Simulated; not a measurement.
**1T-TaSeTe bilayer (AA) in a perpendicular field**

Wanted: the out-of-plane response of the 1T-TaSeTe bilayer (AA). A positive field points along +c.

Program: an electronic-structure code. Level of theory: plane-wave DFT, PBE-D3(BJ), built-in PAW, in the first sound run; inputs show where later runs differ. Results are calculated unless marked as measured.

## Step 1: Set-up

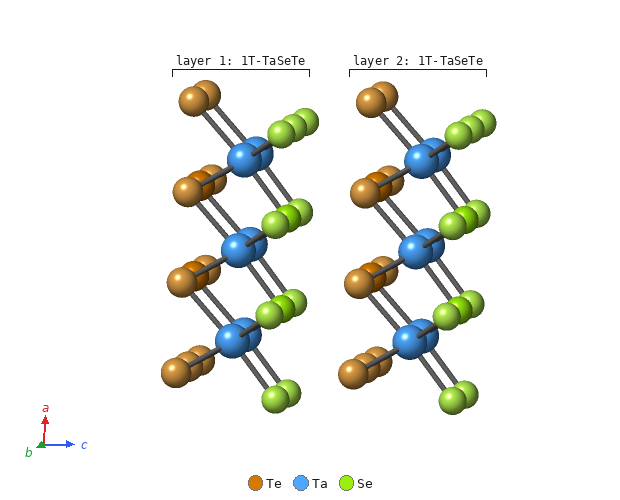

Start, viewed from the side, with the c axis across the page; tellurium orange, tantalum blue, selenium green. 2×1×1 cells are drawn. Some periodic images of atoms are drawn too.

The cell holds 6 atoms: 2 Te, 2 Ta and 2 Se. Its edges and angles: a = 3.828 Å, b = 3.828 Å, c = 51.621 Å, α = 90.0°, β = 90.0°, γ = 120.0°. Regions: layer 1: 1T-TaSeTe, 3 atoms (1 Te, 1 Ta and 1 Se); layer 2: 1T-TaSeTe, 3 atoms (1 Te, 1 Ta and 1 Se). Vacuum lies along c.

## Step 2: Relaxing the slab

The starting cell is a guess, so the in-plane lattice and the atoms are relaxed first, with the slab cut off from its images along the normal.

The input, input.yaml:

```yaml
crystal:
  lattice:
    - [3.827645, 0.0, 0.0]
    - [-1.9138225, 3.3148378067, 0.0]
    - [0.0, 0.0, 51.6211967282]
  atoms:
    - { symbol: Te, position: [0.6666666667, 0.3333333333, 0.4000294706] }
    - { symbol: Ta, position: [0.0, 0.0, 0.437298474], spin: 1.0 }
    - { symbol: Se, position: [0.3333333333, 0.6666666667, 0.4690049805] }
    - { symbol: Te, position: [0.6666666667, 0.3333333333, 0.5309950195] }
    - { symbol: Ta, position: [0.0, 0.0, 0.5682640229], spin: -1.0 }
    - { symbol: Se, position: [0.3333333333, 0.6666666667, 0.5999705294] }
  periodic: [true, true, false]
magnetization:
  spin_polarized: true
kpoints:
  mp_grid: { grid: [12, 12, 1] }
hamiltonian:
  xc: pbe
  dispersion: d3bj
scf:
  occupations: { method: fermi_dirac, width: 0.05 }
  convergence: { dr2_threshold: 1.0e-09 }
relax:
  f_tol: 0.004
  max_steps: 90
  cell: {}
output:
  write_potential: true
  write_density: true
  volumetric_format: npy
```

On the command line:

```
dft run input.yaml --threads 4 --pin off --max-ram 12288MiB --backend cpu --events-out ev --progress --plain --runs-dir out
```

Numbers of over 12 decimals in the logs are rounded to 6 here.

What it wrote:

```text
Warning: relax.cell: scf.convergence.dr2_threshold = 1e-9 eV is looser than the 1.45295675972e-10 eV advised for a relaxation that steers and ends on the stress (1e-10 eV for each atom of the cell: 6, times the square of relax.cell.stress_2d_tol = 0.05 N/m over 20.3 Å (the atoms' height at the walk's start and 5 Å past either face), 2.460e-2 GPa, over a crystal's default 0.05). What an SCF threshold leaves in a stress goes as its square root, and in the free energy as the threshold itself, and one threshold admits the most on a small cell: [figures from the program's tests cut] Set scf.convergence.dr2_threshold to 1.45295675972e-10 eV or tighter. [rest of the remark cut]
Engine: dft, x86_64-unknown-linux-gnu
Pseudopotentials: kind: paw
Pseudopotential: Te, paw, valence charge 16, recommended cutoff 420 eV (normal), Te.paw
Pseudopotential: Ta, paw, valence charge 13, recommended cutoff 420 eV (normal), Ta.paw
Pseudopotential: Se, paw, valence charge 16, recommended cutoff 420 eV (normal), Se.paw
Functional definition: PBE
  parameter kappa = 0.804
  parameter beta = 0.066725
  exchange = pbe_x(kappa = kappa, mu = beta*pi^2/3)
  correlation = pbe_c(beta = beta)
Crystal: 6 atoms, lattice volume = 654.971 Å³
Basis set: ecut = 420 eV, 12773 PW (Γ), exchange–correlation on 54×54×720 points (8 copies of the dense FFT grid, shifted against one another)
Bands: 56, of which v1, the nominal top of the filled ones, is band 45 counted from 1 (44 counted from 0)
Symmetry: 6 space group operations
Space group: P3m1 (ITA 156), of the structure as read, at distance tolerance 8.7e-5 Å
Magnetic group: BNS 156.49 (UNI 1279), of the structure as read, at distance tolerance 8.7e-5 Å
k-points: 19 of 144 (time reversal used)
Non-local potential: Te, projectors of the file, l = 0: 2, l = 1: 2, l = 2: 2, l = 3: 2
Non-local potential: Ta, projectors of the file, l = 0: 3, l = 1: 2, l = 2: 2, l = 3: 1
Non-local potential: Se, projectors of the file, l = 0: 2, l = 1: 2, l = 2: 3, l = 3: 1
PAW form: soft (Blöchl's): semilocal exchange-correlation on the pseudo side does not see the compensation charge
PAW one-centre angular grid: Te, 590 points (default); XC on 64 Gauss nodes
PAW one-centre angular grid: Ta, 590 points (default); XC on 64 Gauss nodes
PAW one-centre angular grid: Se, 590 points (default); XC on 64 Gauss nodes
Initial density: superposition of atomic densities (neutral atoms: chi_scale 0, normalization atom)
Starting moments: Σ|m| = 2 μB on 2 of 6 sites
Starting magnetic order: compensated ferrimagnet; no operation exchanges its spin sublattices
Initial wavefunctions: pseudopotential atomic-orbital guess
Functional: x = pbe(κ = 0.804, μ = 0.219515), c = pbe(β = 0.066725)
iter 1 solved again at ethr=3.09e-3 eV; its pass at ethr=3.10e-3 eV (dr2=2.78e0 eV) is discarded
SCF iter   1: F=—  HF=-44767.582015 eV  |F-HF|=—  |Δ(HF+E_count)|=         —  Δρ=8.45e-3 (↑8.45e-3 ↓8.45e-3)  dr2=2.80e0  dr2_m=4.74e-2  M=0.000 μB ∫|m|=1.573 μB  β_m=0.30  ethr=3.09e-3  ⟨swp⟩=1.9  Hψ=13432  notcnv=0
Mixer restart at iter 1: flushing history
preconditioner: auto → LDOS  [metal: Δε(μ)=0.034 eV  Ē_g=7.629 eV  σ=0.050 eV  W_gap=0.17  n_scr=86 (ndim 8)  ℏωp=8.5 eV  f_vac=0.724  D(μ)=4.11/eV (n_scr^D=16)]
spin=Collinear: LDOS preconditioning applied to the charge; magnetization (m = ρ↑ − ρ↓) channel mixes plain (no charge-response kernel on spin).
SCF iter   2: F=—  HF=-44767.192448 eV  |F-HF|=—  |Δ(HF+E_count)|=   3.90e-1  Δρ=5.94e-3 (↑5.94e-3 ↓5.92e-3)  dr2=1.18e0  dr2_m=2.68e-2  M=0.002 μB ∫|m|=1.508 μB  β_m=0.56  ethr=3.09e-3  ⟨swp⟩=2.9  Hψ=3135  notcnv=0
SCF iter   3: F=—  HF=-44767.028424 eV  |F-HF|=—  |Δ(HF+E_count)|=   1.64e-1  Δρ=1.54e-3 (↑1.54e-3 ↓1.54e-3)  dr2=2.98e-2  dr2_m=4.31e-3  M=0.007 μB ∫|m|=1.282 μB  β_m=0.60  ethr=1.31e-3  ⟨swp⟩=4.4  Hψ=4202  notcnv=0  defer=19
SCF iter   4: F=—  HF=-44767.066534 eV  |F-HF|=—  |Δ(HF+E_count)|=         —  Δρ=1.61e-3 (↑1.60e-3 ↓1.61e-3)  dr2=2.38e-3  dr2_m=1.46e-2  M=0.016 μB ∫|m|=0.855 μB  β_m=0.60  ethr=3.31e-5  ⟨swp⟩=3.3  Hψ=4592  notcnv=0  defer=64
SCF iter   5: F=—  HF=-44767.071917 eV  |F-HF|=—  |Δ(HF+E_count)|=   5.38e-3  Δρ=1.05e-3 (↑1.05e-3 ↓1.05e-3)  dr2=3.13e-4  dr2_m=6.55e-3  M=0.018 μB ∫|m|=0.694 μB  β_m=0.76  ethr=2.64e-6  ⟨swp⟩=3.2  Hψ=4473  notcnv=0  defer=64
SCF iter   6: F=—  HF=-44767.079186 eV  |F-HF|=—  |Δ(HF+E_count)|=   7.27e-3  Δρ=4.56e-4 (↑4.56e-4 ↓4.42e-4)  dr2=1.69e-4  dr2_m=1.19e-3  M=0.021 μB ∫|m|=0.353 μB  β_m=0.90  ethr=3.48e-7  ⟨swp⟩=4.7  Hψ=5516  notcnv=0  defer=68
SCF iter   7: F=—  HF=-44767.081291 eV  |F-HF|=—  |Δ(HF+E_count)|=   2.10e-3  Δρ=1.78e-4 (↑1.67e-4 ↓1.78e-4)  dr2=1.47e-4  dr2_m=1.66e-4  M=0.019 μB ∫|m|=0.134 μB  β_m=0.88  ethr=1.88e-7  ⟨swp⟩=4.1  Hψ=5145  notcnv=0  defer=68
SCF iter   8: F=—  HF=-44767.081610 eV  |F-HF|=—  |Δ(HF+E_count)|=   3.19e-4  Δρ=4.62e-5 (↑4.47e-5 ↓4.62e-5)  dr2=1.43e-5  dr2_m=1.04e-5  M=0.015 μB ∫|m|=0.026 μB  β_m=0.92  ethr=1.63e-7  ⟨swp⟩=3.6  Hψ=4841  notcnv=0  defer=68
SCF iter   9: F=—  HF=-44767.081630 eV  |F-HF|=—  |Δ(HF+E_count)|=   2.03e-5  Δρ=1.99e-5 (↑1.95e-5 ↓1.99e-5)  dr2=2.52e-6  dr2_m=1.90e-6  M=0.011 μB ∫|m|=0.015 μB  β_m=0.94  ethr=1.59e-8  ⟨swp⟩=3.9  Hψ=4782  notcnv=0  defer=68
SCF iter  10: F=—  HF=-44767.081632 eV  |F-HF|=—  |Δ(HF+E_count)|=   1.97e-6  Δρ=1.32e-5 (↑1.27e-5 ↓1.32e-5)  dr2=9.08e-7  dr2_m=8.81e-7  M=0.008 μB ∫|m|=0.011 μB  β_m=0.97  ethr=2.80e-9  ⟨swp⟩=3.4  Hψ=4676  notcnv=0  defer=68
SCF iter  11: F=—  HF=-44767.081633 eV  |F-HF|=—  |Δ(HF+E_count)|=   8.85e-7  Δρ=8.69e-6 (↑8.69e-6 ↓8.41e-6)  dr2=1.64e-7  dr2_m=4.24e-7  M=0.006 μB ∫|m|=0.008 μB  β_m=0.99  ethr=1.01e-9  ⟨swp⟩=2.9  Hψ=4169  notcnv=0  defer=68
SCF iter  12: F=—  HF=-44767.081634 eV  |F-HF|=—  |Δ(HF+E_count)|=   7.62e-7  Δρ=4.83e-6 (↑4.83e-6 ↓4.48e-6)  dr2=2.24e-7  dr2_m=1.07e-7  M=0.003 μB ∫|m|=0.004 μB  β_m=0.91  ethr=1.82e-10  ⟨swp⟩=4.1  Hψ=4910  notcnv=0  defer=68
SCF iter  13: F=—  HF=-44767.081634 eV  |F-HF|=—  |Δ(HF+E_count)|=   2.37e-7  Δρ=1.71e-6 (↑1.68e-6 ↓1.71e-6)  dr2=1.36e-8  dr2_m=1.56e-8  M=0.001 μB ∫|m|=0.001 μB  β_m=0.94  ethr=1.82e-10  ⟨swp⟩=3.3  Hψ=4659  notcnv=0  defer=68
SCF iter  14: F=—  HF=-44767.081634 eV  |F-HF|=—  |Δ(HF+E_count)|=   4.48e-8  Δρ=4.31e-7 (↑3.63e-7 ↓4.31e-7)  dr2=2.42e-9  dr2_m=5.62e-10  M=0.000 μB ∫|m|=0.000 μB  β_m=0.87  ethr=1.51e-11  ⟨swp⟩=4.4  Hψ=5180  notcnv=0  defer=68
[...]
relax step   7: F+E_penalty+E_count = -44768.26701218 eV  Δ(F+E_penalty+E_count) = -4.745e-5 eV  max|allowed force component| = 8.348e-4 eV/Å  Δτ_max = 0.0065 Å  P = -0.007 N/m  Ω = 560.208 Å³  energy of the carried Pulay correction = +3.874e-3 eV  fix = [c, alpha, beta]  reactions: c -0.000 N/m  (7 SCF iters, accepted)
Basis set: ecut = 420 eV, 10835 PW (Γ), exchange–correlation on 48×48×720 points (8 copies of the dense FFT grid, shifted against one another)
Initial wavefunctions: pseudopotential atomic-orbital guess (no wavefunctions were taken with the density)
iter 1 solved again at ethr=1.33e-7 eV; its pass at ethr=3.10e-3 eV (dr2=1.20e-4 eV) is discarded
SCF iter   1: F=—  HF=-44768.264221 eV  |F-HF|=—  |Δ(HF+E_count)|=         —  Δρ=2.99e-5 (↑2.99e-5 ↓2.99e-5)  dr2=2.51e-6  dr2_m=1.39e-11  M=0.000 μB ∫|m|=0.000 μB  β_m=0.65  ethr=1.33e-7  ⟨swp⟩=7.5  Hψ=22126  notcnv=0
preconditioner: auto → LDOS  [metal: Δε(μ)=0.042 eV  Ē_g=8.251 eV  σ=0.050 eV  W_gap=0.20  n_scr=26 (ndim 8)  ℏωp=9.1 eV  f_vac=0.734  D(μ)=4.45/eV (n_scr^D=18)]
spin=Collinear: LDOS preconditioning applied to the charge; magnetization (m = ρ↑ − ρ↓) channel mixes plain (no charge-response kernel on spin).
SCF iter   2: F=—  HF=-44768.264275 eV  |F-HF|=—  |Δ(HF+E_count)|=   5.36e-5  Δρ=1.05e-5 (↑1.05e-5 ↓1.05e-5)  dr2=4.62e-7  dr2_m=6.87e-12  M=0.000 μB ∫|m|=0.000 μB  β_m=0.52  ethr=2.79e-9  ⟨swp⟩=3.2  Hψ=4671  notcnv=0
SCF iter   3: F=—  HF=-44768.264276 eV  |F-HF|=—  |Δ(HF+E_count)|=   6.62e-7  Δρ=4.01e-6 (↑4.01e-6 ↓4.00e-6)  dr2=4.87e-8  dr2_m=2.92e-12  M=0.000 μB ∫|m|=0.000 μB  β_m=0.60  ethr=5.13e-10  ⟨swp⟩=2.9  Hψ=4425  notcnv=0
SCF iter   4: F=—  HF=-44768.264276 eV  |F-HF|=—  |Δ(HF+E_count)|=   1.61e-7  Δρ=5.86e-7 (↑5.85e-7 ↓5.86e-7)  dr2=2.42e-9  dr2_m=1.20e-12  M=0.000 μB ∫|m|=0.000 μB  β_m=0.66  ethr=5.41e-11  ⟨swp⟩=3.3  Hψ=4647  notcnv=0
SCF iter   5: F=—  HF=-44768.264276 eV  |F-HF|=—  |Δ(HF+E_count)|=   6.90e-9  Δρ=1.07e-7 (↑1.07e-7 ↓1.05e-7)  dr2=1.94e-10  dr2_m=4.55e-13  M=0.000 μB ∫|m|=0.000 μB  β_m=0.67  ethr=2.69e-12  ⟨swp⟩=3.3  Hψ=4795  notcnv=0
SCF iter   6: F=-44768.264276 eV  HF=-44768.264276 eV  |F-HF|=1.24e-10  |Δ(HF+E_count)|=   1.47e-9  Δρ=2.57e-8 (↑2.57e-8 ↓2.35e-8)  dr2=1.54e-11  dr2_m=9.44e-14  M=0.000 μB ∫|m|=0.000 μB  ethr=1.00e-12  ⟨swp⟩=14.3  Hψ=15260  notcnv=0
the starting moments were not kept: the SCF closed with an absolute magnetisation of 1.9e-6 μB, where they sum to 2 μB in size (2 sites). That is at most 0.1 of that sum. Measured as dr2_m measures the in/out step, that magnetisation stands 2.5e-13 eV from none, at or under the dr2_threshold of 1.0e-9 eV: it is no larger than a step whose dr2_m would equal this threshold.
SCF 8 converged in 6 iterations: F = -44768.264276 eV  dr2 = 1.54e-11
relax step   8: F+E_penalty+E_count = -44768.26427576 eV  Δ(F+E_penalty+E_count) = +2.736e-3 eV  max|allowed force component| = 5.769e-4 eV/Å  Δτ_max = 0.0000 Å  P = -0.028 N/m  Ω = 560.208 Å³  fix = [c, alpha, beta]  reactions: c -0.000 N/m  stress off target by 2.78e-2 N/m on what of the cell is left free  SCF on the basis re-selected at this cell (its energy is not comparable with the rows above)  (6 SCF iters)
basis re-selected at this cell: Δ(F+E_penalty+E_count) = +2.736e-3 eV, ΔP = -0.021 N/m vs the last step (what re-selecting the basis moved, of the pressure what is left beyond the Pulay correction that the steps carried, after the strain that the cell walked since its last selection, with what the two solves' SCF thresholds leave and, on support functions, any second-order correction that the steps lacked; it is no measure of the basis error at this ecutwfc). The dense FFT grid was sized anew with the basis: this SCF ran on 24×24×360 points, the steps before it on 27×27×360, so part of this shift can come from that change (see relax.cell in the input reference). [rest of the remark cut]
WARN: The input density's exchange-correlation potential varies sharply where the density is thin. Do not read a vacuum level from v_tot or v_xc, or from such a field of the output density. On a cell that repeats whose density bears no net charge and no dipole along the vacuum's axis use v_es (v_loc + v_h of the components); under efield.dipole_correction with no amplitude use v_es + v_field, which holds any external [...]
SCF converged after 6 iterations
Magnetization: 0.0000 μB (45.0000 up, 45.0000 down)
Absolute magnetization: 0.0000 μB (∫|ρ↑−ρ↓|, with the PAW one-centre terms)
Spin contamination: 0.0000 ħ² per cell (⟨S²⟩ above its minimum at these occupations)
Per-site moments (μB) at R_I (Å): [(5.829166798901492e-8, 1.153306), (-2.8082930516399206e-7, 1.070211), (8.518951262470269e-9, 1.070211), (-8.506064062969148e-8, 1.149240), (6.362822037981193e-7, 1.074160), (-3.6496845395864414e-8, 1.074160)]
Free energy (F): -44768.264276 eV
Harris-Foulkes:  -44768.264276 eV  (|F-HF|=1.24e-10)
Internal energy: -44768.228994 eV  (E = F + TS)
E sigma→0 (E₀):  -44768.246635 eV
Entropy (-TS):   -0.035281 eV (-5.880 meV/atom)
Fermi energy:    -4.508659 eV
--- Per-component energies (eV) ---
  E_band       = -2979.916769
  E_kinetic    = 1332.508119
  E_local      = -601812.481643  (includes V_loc(G=0)·N_el)
  E_nonlocal   = -1782.988900
  E_hartree    = 300323.377910
  E_xc         = -895.408782
  E_vxc        = -814.788670  (∫ρ·V_xc dr)
  E_paw        = -29941.043871  (= ΣΔE_a)
  E_vpaw       = -548.920712  (= ΣTr[D̂ρ^β])
  E_aug_tail   = -0.001228  (compensation charges beyond the density's cutoff)
  E_ewald      = 288010.319449
  E_disp       = -2.510050  (pairwise vdW)
  E_smearing   = -0.035281  (= −TS)
  E_closure    = 0.000000  (closes the sum)
  Σ components = -44768.264276   (vs F -44768.264276, Δ=0.00e0)
--- Forces (eV/Å), atoms counted from 1 ---
  atom   1  Te     0.00000000     0.00000000    -0.00026187
  atom   2  Ta     0.00000000    -0.00000000     0.00010647
  atom   3  Se     0.00000000    -0.00000000     0.00022182
  atom   4  Te     0.00000000     0.00000000    -0.00016648
  atom   5  Ta     0.00000000    -0.00000000     0.00057703
  atom   6  Se     0.00000000    -0.00000000    -0.00047636
  max |Σ_I F_I| component: 6.08e-7 eV/Å
--- 2D stress c σ (N/m, compression-positive) ---
       -0.027791      -0.000000       0.000000
       -0.000000      -0.027791       0.000000
        0.000000       0.000000      -0.000000
  P = ½ c Tr σ = -0.0278 N/m
--- Band table (eV; the first three rows and the last of 38) ---
  k-point 0 ↑: bands = [... 41 lower, -4.3051, -4.3051, -4.2550, -4.2550, -3.9389, -3.9108, -3.9108, -3.7555, ... 7 higher]
  k-point 1 ↑: bands = [... 41 lower, -5.0887, -4.7612, -4.6752, -4.5307, -4.2042, -3.6025, -3.4682, -3.3587, ... 7 higher]
  k-point 2 ↑: bands = [... 41 lower, -5.9333, -5.2526, -5.1477, -4.7044, -4.4686, -3.5261, -3.0616, -3.0020, ... 7 higher]
  k-point 18 ↓: bands = [... 41 lower, -7.6134, -7.5032, -7.4260, -3.6121, -3.3458, -3.1158, -3.0998, -3.0613, ... 7 higher]
  the weakly bound empty levels are not read free of the cell's end (no_gap_told)
--- Relaxed structure (7 steps of the walk, 7 accepted, 1 SCFs on fresh bases) ---
  F+E_penalty+E_count = -44768.26427576 eV   max|allowed force component| = 5.769e-4 eV/Å   (the final SCF, on the basis selected at the relaxed cell)
  cell:  # Å, volume = 560.2083 Å³
    - [3.539936, 0, 0]
    - [-1.769968, 3.065675, 0]
    - [0, 0, 51.6211967282]
  atoms:
    - { symbol: Te, position: [0.666667, 0.333333, 0.403638] }
    - { symbol: Ta, position: [-4.752574113705787e-18, 1.9010296454823136e-18, 0.440597] }
    - { symbol: Se, position: [0.333333, 0.666667, 0.471557] }
    - { symbol: Te, position: [0.666667, 0.333333, 0.528385] }
    - { symbol: Ta, position: [4.611500281602134e-18, -1.844600112640853e-18, 0.565063] }
    - { symbol: Se, position: [0.333333, 0.666667, 0.596323] }
```

Wall time 4.7 min (4 threads of Intel Xeon Platinum 8375C at 2.90GHz (Ice Lake), shared host); peak memory 1.9 GiB; 18 min of CPU time.

Relaxation path:

```tsv
step	energy less that of the first step (eV)	largest force component (eV/Å)	volume (Å³)
1	0.0000	1.5587	654.97
2	-0.7130	0.9082	622.85
3	-1.1342	0.3130	579.89
4	-1.1702	0.2201	555.26
5	-1.1840	0.0647	560.10
6	-1.1853	0.0138	559.96
7	-1.1854	0.0008	560.21
8*	-1.1826	0.0006	560.21
```

Relaxation steps marked * repeat the geometry before them on a plane-wave basis chosen anew for their cell, so energy and pressure can jump there.

Forces are held to the 6 operations that the run works with; a distortion that breaks them can't arise in this run.

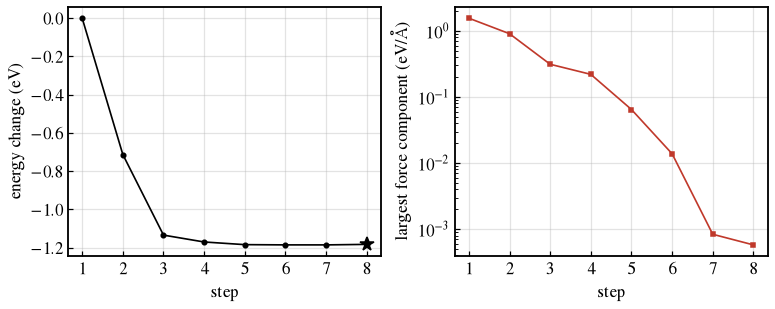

Energy and largest force along the relaxation. Stars mark steps on a basis chosen anew.

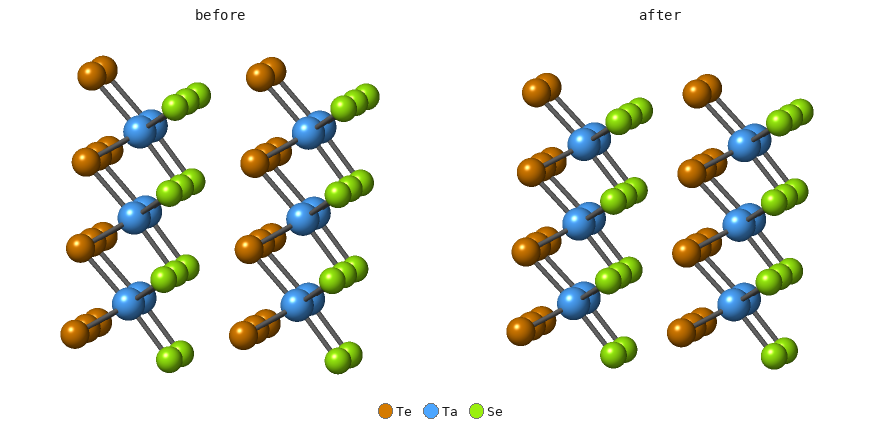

The structure before and after the relaxation, drawn at the same scale.

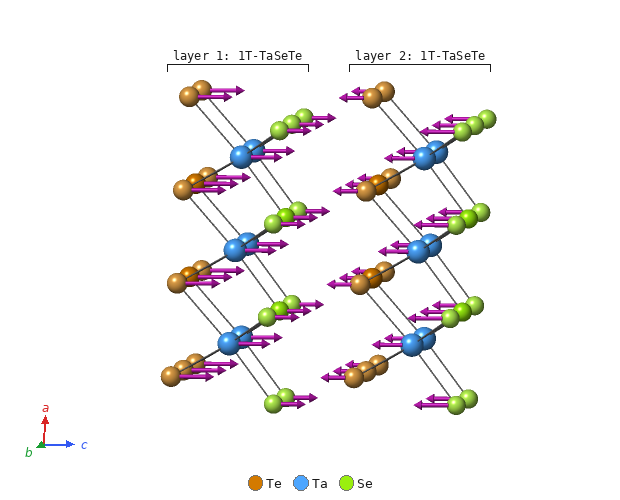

Displacements in the relaxation, exaggerated, measured against the changing cell; the longest in the cell stands for 0.19 Å. 2×1×1 cells are drawn. Some periodic images of atoms are drawn too.

```tsv
cell as run	before	after	change
a (Å)	3.828	3.540	-7.5 %
b (Å)	3.828	3.540	-7.5 %
```

The atoms that moved most (Å, along periodic axes as changes of fractional coordinates times the final cell, across vacuum about the mean position):

```tsv
atom	dx	dy	dz	length
Se6	0.000	0.000	-0.188	0.188
Te1	0.000	0.000	0.186	0.186
Ta2	0.000	0.000	0.170	0.170
Ta5	0.000	0.000	-0.165	0.165
Te4	0.000	0.000	-0.135	0.135
Se3	0.000	0.000	0.132	0.132
```

The relaxed structure:

```xyz
6
Lattice="3.5399 0.0000 0.0000 -1.7700 3.0657 0.0000 0.0000 0.0000 51.6212" Properties=species:S:1:pos:R:3
Te    1.7700    1.0219   20.8363
Ta    0.0000    0.0000   22.7441
Se    0.0000    2.0438   24.3423
Te    1.7700    1.0219   27.2758
Ta    0.0000    0.0000   29.1692
Se    0.0000    2.0438   30.7829
```

This step gave:

```yaml
energy_at_zero_smearing: -44768.2466 eV
```

The lattice constant a goes from 3.828 to 3.540 Å.

[end of part 1 of 3]

[Logs are printed without paths, hosts, clocks, repeated set-up lines and the standing remarks that a program may print on its own settings, such as how far it seeks lower states.]

[Hosts, paths, dates, database ids (printed as entryN), source tags and the programs' standing remarks are cut or masked in the printed files.]

[Maps of the electrostatic potential energy from the program leave out the sawtooth potential of an applied field or a dipole correction, so their vacuum need not be flat; planar profiles and work functions include it.]
